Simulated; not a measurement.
C2H7AlClN: several calculations on one system

## 1. Relaxation

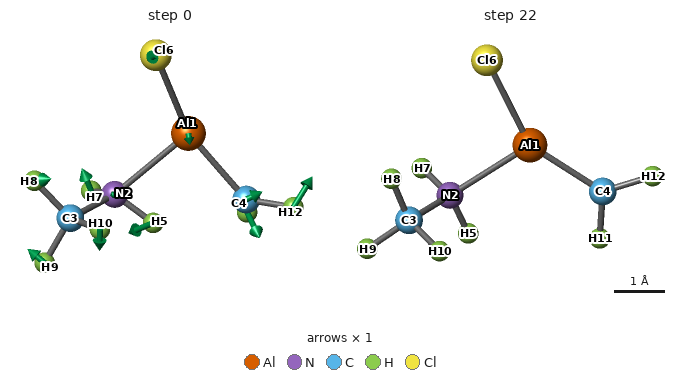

The structure of C₂H₇AlClN (started from a transition state, displaced along its imaginary mode) before (left) and after (right) a relaxation, at one scale. The green arrows give the displacements, at their true length.

The picture is a ball-and-stick view, seen at a tilt.

These are results of RKS PBE0-D4/def2-TZVP, not measurements. (force threshold 0.005 eV/Å; at most 200 steps)

Summarise the run.

Answer. H11 moves most after the best rigid fit: 0.86 Å. Largest moves by element: H 0.86 Å, Cl 0.38 Å, C 0.38 Å, Al 0.24 Å, N 0.10 Å. Some distances before and after: N2–H5 0.976 → 1.018 Å, Al1–C4 1.828 → 1.789 Å, C4–H12 1.074 → 1.084 Å, C4–H11 1.098 → 1.089 Å. Among the angles between lasting bonds that change: Al1–N2–H5 77.3° → 104.0°, N2–Al1–C4 88.5° → 110.6°, Al1–N2–H7 121.8° → 110.7°. Over 21 accepted moves (22 points after the start) the energy falls by 53.1 kJ/mol. Largest force component: 3.4 eV/Å at the start, 0.0036 eV/Å at the end. The line search rejected the trial step at point 16 of the run, counted from 0. Cost: 55 s on 8 threads of Arm Neoverse V1, with other jobs on the host.

## 2. Relaxation

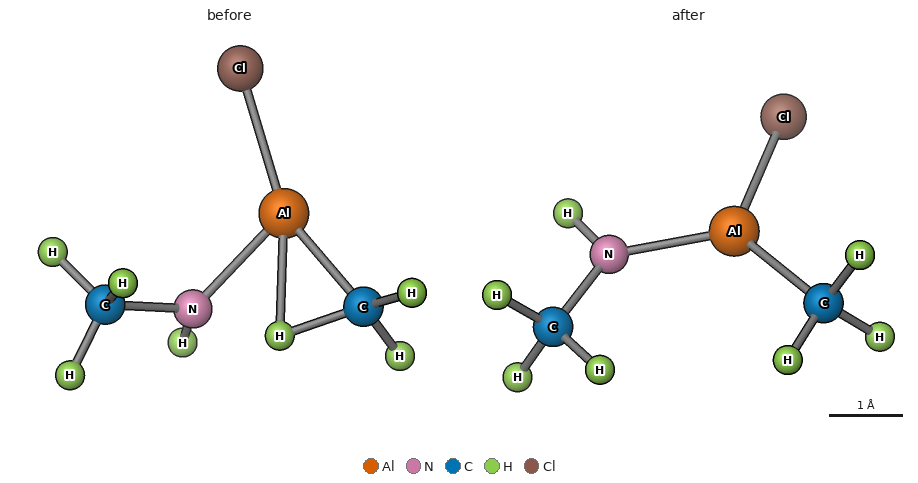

The structure of C₂H₇AlClN (started from a transition state, displaced along its imaginary mode) before (left) and after (right) a relaxation, at one scale.

Style: ball-and-stick. Shown face on.

Method: RKS PBE0-D4/def2-TZVP. Settings: force threshold 0.005 eV/Å; at most 200 steps.

### Summarise the run.

The largest move after the best rigid fit is that of an H atom, 2.08 Å. By element the largest moves are H 2.08 Å, Cl 1.83 Å, N 0.96 Å, C 0.35 Å, Al 0.30 Å. Among the contacts that change: H–N 1.547 → 3.378 Å, Al–H 1.816 → 2.563 Å, C–H 1.233 → 1.092 Å, Al–N 1.841 → 1.762 Å. Among the angles between lasting bonds that change: Al–C–H 68.0° → 112.5°, N–Al–C 87.9° → 124.3°, H–C–H 135.4° → 108.0°. Among other motions, groups turn about C–N by about 25°. Over 29 geometry steps the energy falls by 2.439 eV. Largest force component: 2.7 eV/Å at the start, 0.0046 eV/Å at the end.

## 3. Reaction

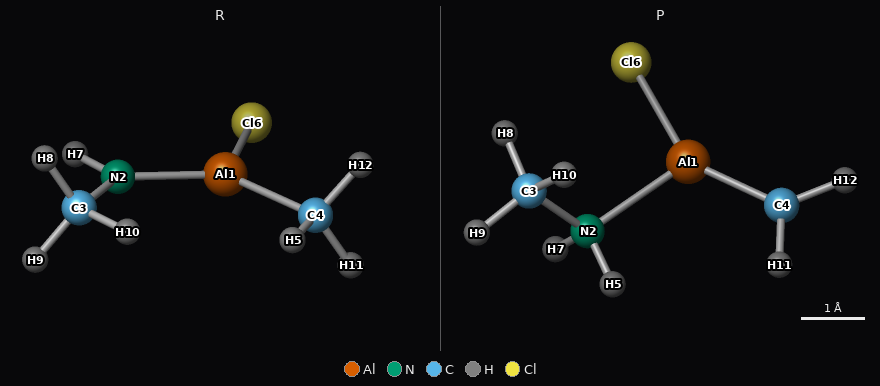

Reactant (R) and product (P) of one elementary step of C2H7AlClN. A ball-and-stick model, seen at a tilt.

Stationary points at PBE0-D4/def2-TZVP, single-point energies with CCSD(T)/CBS, SPW92 (LDA), wB97X-V, PBE0-D4 (def2-TZVPP where no basis is named). The energies are electronic, without zero-point or thermal terms, and both ends are the minima reached downhill from the saddle, with any fragments still in contact. CCSD(T)/CBS stands for a frozen-core estimate: MP2 correlation extrapolated from def2-TZVPP and def2-QZVPP, CCSD(T) minus MP2 from the smaller set.

R:
```xyz
12

Al   -1.0891    0.0937    0.3553
N    -0.0520   -1.2829   -0.0103
C     1.3248   -1.2896   -0.4549
C    -0.5361    1.9451    0.2137
H     0.5001    2.0478   -0.1169
Cl   -3.0427   -0.3988    0.9761
H    -0.4250   -2.2154    0.0893
H     1.9879   -1.8046    0.2502
H     1.4445   -1.7673   -1.4345
H     1.6935   -0.2655   -0.5511
H    -1.1713    2.4849   -0.4944
H    -0.6348    2.4526    1.1776
```

P:
```xyz
12

Al   -1.0720    0.4274    0.6530
N     0.0273   -0.5528   -0.7027
C     1.2276   -1.2271   -0.1661
C    -0.9201    2.1952    0.4255
H     0.2948    0.1680   -1.3693
Cl   -1.8209   -1.1776    1.8162
H    -0.5423   -1.2238   -1.2110
H     0.9125   -1.9700    0.5654
H     1.8043   -1.7116   -0.9558
H     1.8464   -0.4834    0.3348
H    -0.3554    2.5962   -0.4148
H    -1.4022    2.9597    1.0248
```

What is the transition state like, and how high is the barrier?

Answer. From R over the saddle to P, a bond forms: N2–H5 (3.38 → 1.25 → 1.02 Å). A bond breaks: C4–H5 (1.09 → 1.59 → 2.97 Å). The saddle has one imaginary mode, 1422i cm⁻¹. With CCSD(T)/CBS the barrier is 72.4 kcal/mol from R and 18.7 kcal/mol from P, and P lies 53.7 kcal/mol above R.

```csv
level,barrier from R (kcal/mol),barrier from P (kcal/mol),P less R (kcal/mol)
CCSD(T)/CBS,72.4,18.7,53.7
SPW92 (LDA),59.8,8.7,51.1
wB97X-V,74.3,17.4,56.8
PBE0-D4,69.1,14.8,54.4
```

Against CCSD(T)/CBS, wB97X-V comes closest on the barrier from R (+1.9 kcal/mol) and SPW92 (LDA) misses most (−12.6 kcal/mol).

Saddle geometry:

```xyz
12

Al   -1.2296    0.2334    0.6679
N    -0.0209   -0.5117   -0.6330
C     1.1599   -1.2249   -0.1588
C    -0.6783    1.9160    0.1305
H     0.1491    0.7243   -0.5232
Cl   -1.8397   -1.0798    2.1889
H    -0.3374   -0.8626   -1.5282
H     0.9235   -2.2368    0.1782
H     1.9318   -1.2783   -0.9303
H     1.5812   -0.6814    0.6927
H    -1.0443    2.2135   -0.8597
H    -0.5953    2.7883    0.7752
```

The saddle point in the same view, with dashed sticks for the bonds that form or break:

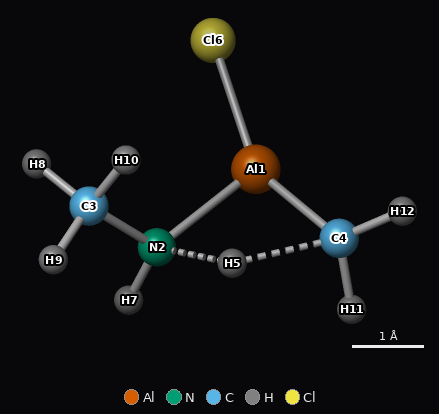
